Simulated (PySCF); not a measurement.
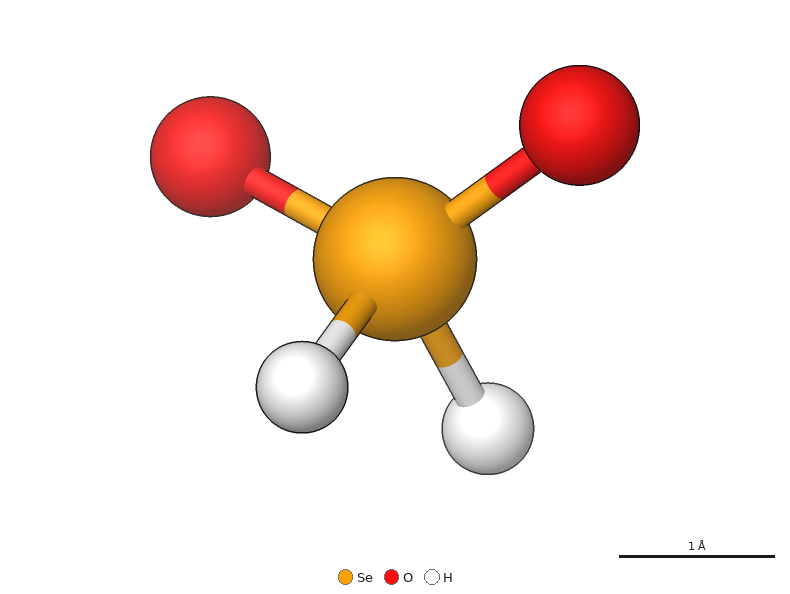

Rendered structure (ball-and-stick style).

Question: Which formula does it have?

Answer: H₂O₂Se, 5 atoms: 2 hydrogen, 2 oxygen and 1 selenium.

Question: What is the point group of this geometry?

Answer: C2v.

Question: How many bonds of each kind are drawn?

Answer: 2 O–Se, 2 Se–H. Sticks follow a distance rule.

The parts below concern this one geometry. Atoms keep their numbers from picture to picture. The geometry was computed by an optimisation with PBE0/def2-TZVP.

**Vibrations**

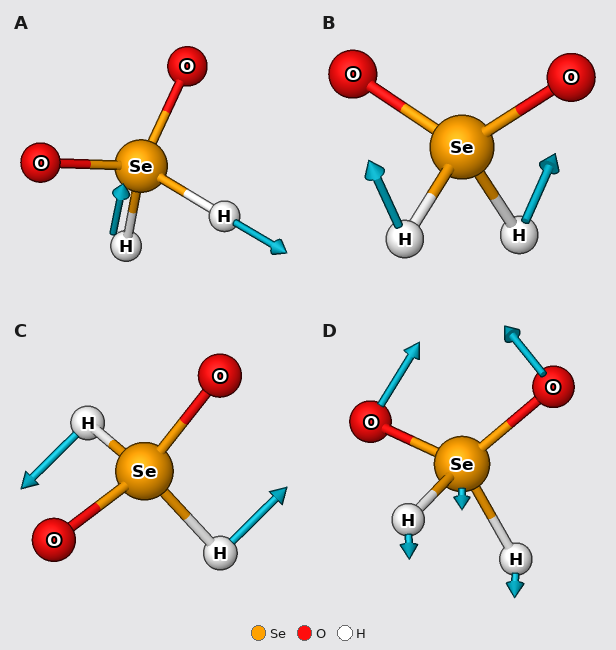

4 normal modes of one molecule or complex, as arrows. Harmonic vibrations computed with RKS-based PBE0, Se def2-TZVP, O def2-TZVP, H def2-TZVP; non-relativistic; density fitting (PySCF 2.14.0) at a stationary point of the same level.

Question: Match the panels to the wavenumbers 336 cm⁻¹, 820 cm⁻¹, 1067 cm⁻¹, 2232 cm⁻¹.

Answer: A: 2232 cm⁻¹, out-of-phase stretching of 2 Se–H bonds
B: 1067 cm⁻¹, H–Se–H bending
C: 820 cm⁻¹, H–Se–O bending
D: 336 cm⁻¹, O–Se–O bending

**Dipole moment**

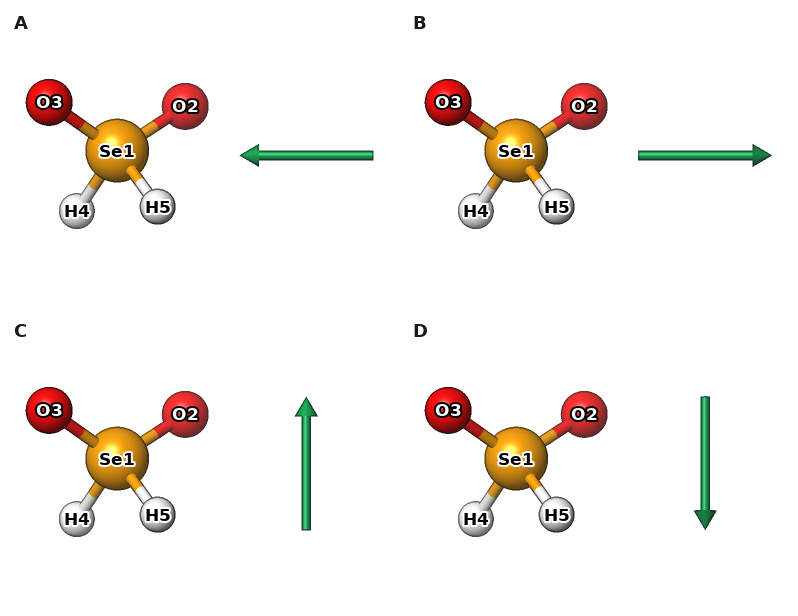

The same molecule four times, each with an arrow. Method: RKS-based PBE0, Se def2-TZVP, O def2-TZVP, H def2-TZVP; non-relativistic; density fitting (PySCF 2.14.0).

Question: Which arrow points along the dipole moment, from the negative to the positive end?

Answer: D. The dipole moment is 3.96 D; it points from the side of O2, O3 to the side of H4, H5 (the outermost atoms at the two ends).

**Bond orders**

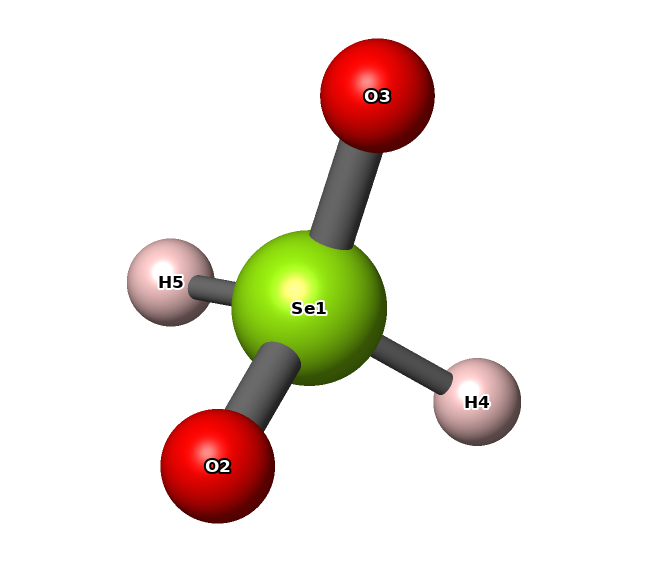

The thickness of each stick grows with its Mayer bond order. Level of theory: PBE0/def2-TZVP (PySCF 2.14.0).

List the Mayer bond orders of Se1–O2, Se1–H4 (one bond of each equivalent set).

```tsv
bond	Mayer order	length (Å)
Se1–O2	1.74	1.600
Se1–H4	0.80	1.501
```

Time and hardware: the PySCF run behind this (5 atoms in its input) needed 24 s on 4 threads (processor not recorded).
